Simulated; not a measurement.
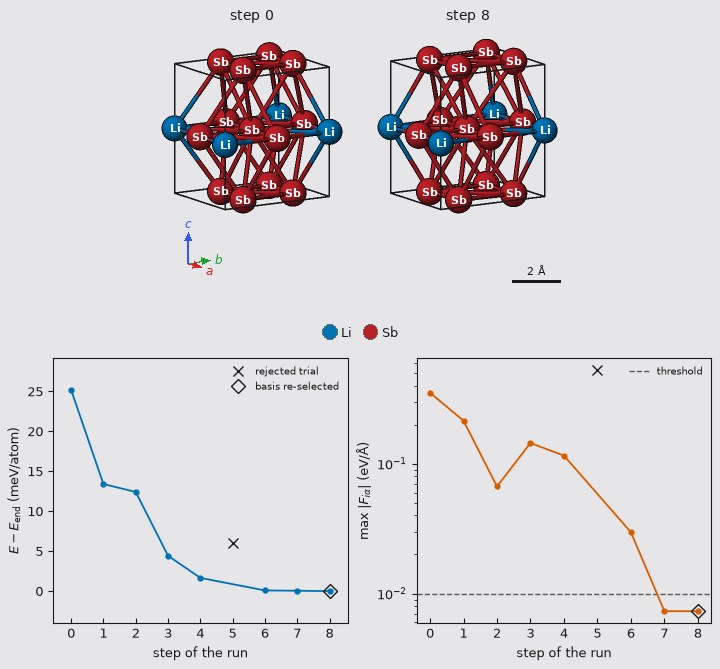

First and last geometry of a relaxation of a crystal of LiSb7 (a generated structure, set up in P-6m2), with the history of the run. A ball-and-stick model of the cell of the calculation, seen slightly off an axis.

These are results of an electronic-structure code, DFT PBE, scalar-relativistic, plane waves, PAW, not measurements. Set-up: plane-wave cutoff 420 eV; k-point mesh 9 × 9 × 8; occupations gaussian; smearing width 0.1 eV; no spin polarisation; cell and atoms relaxed; force threshold 0.01 eV/Å; at most 80 steps.

What do the curves and the structures tell?

It converged. The largest moves relative to the cell, 0.30 Å, are those of Sb atoms. Li stays in place. Cell: a = b 6.707 → 6.671 Å (−0.5 %), c 5.528 → 5.643 Å (+2.1 %). Volume +1.0 %. Among the contacts that change: Sb–Sb 3.581 → 3.036 Å, Sb–Sb 3.126 → 3.635 Å, Sb–Sb 3.336 → 3.093 Å, Sb–Sb 3.371 → 3.578 Å. Bond angles that change, for instance: Sb–Sb–Sb 110.3° → 115.3°, Sb–Sb–Sb 60.3° → 62.4°. The space group stays P-6m2 (No. 187). The energy falls by 25.2 meV per atom in 6 accepted moves (8 points after the start). The largest force component goes from 0.35 to 0.0073 eV/Å. The pressure goes from 0.18 to 0.01 GPa. The line search rejected the trial step at point 5 of the run, counted from 0. At 1 point the geometry stayed and the basis and grid were re-selected for the new cell (energy shift of 0.1 meV per atom at most each time).

```
step  E − E(0), meV/atom  largest force component, eV/Å  pressure, GPa  volume, Å³/atom                      note
   0                0.00                         0.3519           0.18           26.921                          
   1              -11.78                         0.2144          -0.29           26.890                          
   2              -12.77                         0.0668           2.38           25.719                          
   3              -20.76                         0.1445          -0.11           26.727                          
   4              -23.53                         0.1154           0.05           26.799                          
   5              -19.12                         0.5289           0.98           27.176                  rejected
   6              -25.10                         0.0297           0.01           27.116                          
   7              -25.14                         0.0073           0.01           27.182                          
   8              -25.19                         0.0073           0.01           27.182  same geometry, new basis
```

The PBE cell relaxation behind this (8 atoms in its input) took 22 min (wall time) on one thread of Arm Neoverse N1. The command was `dft run input.yaml --threads 1 --pin off --max-ram 2560MiB --backend cpu --events-out ev --progress --plain --runs-dir out`. The host was shared, and the program was a development build.
